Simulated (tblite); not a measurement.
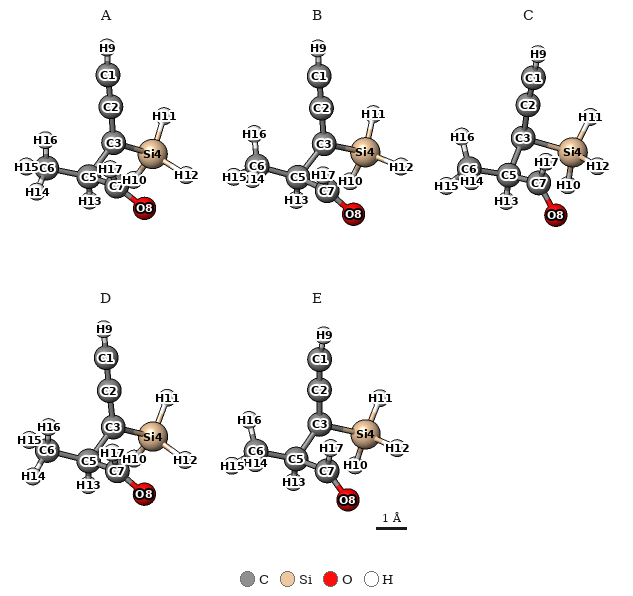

5 geometries from one relaxation of C6H9OSi (multiplicity 2), in shuffled order. Style: ball-and-stick. Shown at a tilt.

These are results of GFN2-xTB geometry optimisation, gas phase in tblite 0.8.0, not measurements. 

Q: Put them in the order of the run, from the start to the converged end.

A: C, E, B, A, D. They are steps 0, 13, 47, 65, 133, at +28.1 kcal/mol, +6.77 kcal/mol, +1.87 kcal/mol, +0.78 kcal/mol relative to the last. The energy falls by 28.1 kcal/mol in 133 geometry steps. The largest move after the best rigid fit is that of H15, 1.04 Å. By element the largest moves are H 1.04 Å, C 0.65 Å, O 0.47 Å, Si 0.14 Å. Some distances before and after: C2–C3 1.479 → 1.371 Å, C3–C5 1.529 → 1.492 Å, C5–H13 1.125 → 1.092 Å, C6–H14 1.120 → 1.088 Å. Among the angles between lasting bonds that change: Si4–C3–C5 104.8° → 119.3°, C3–C5–C7 105.5° → 93.7°, C2–C3–Si4 109.8° → 121.0°. Among other motions, groups turn about C5–C6 by about 45°, C5–C7 by about 25°. The run took 0.98 s on 1 thread of Arm Neoverse V1 (shared host).
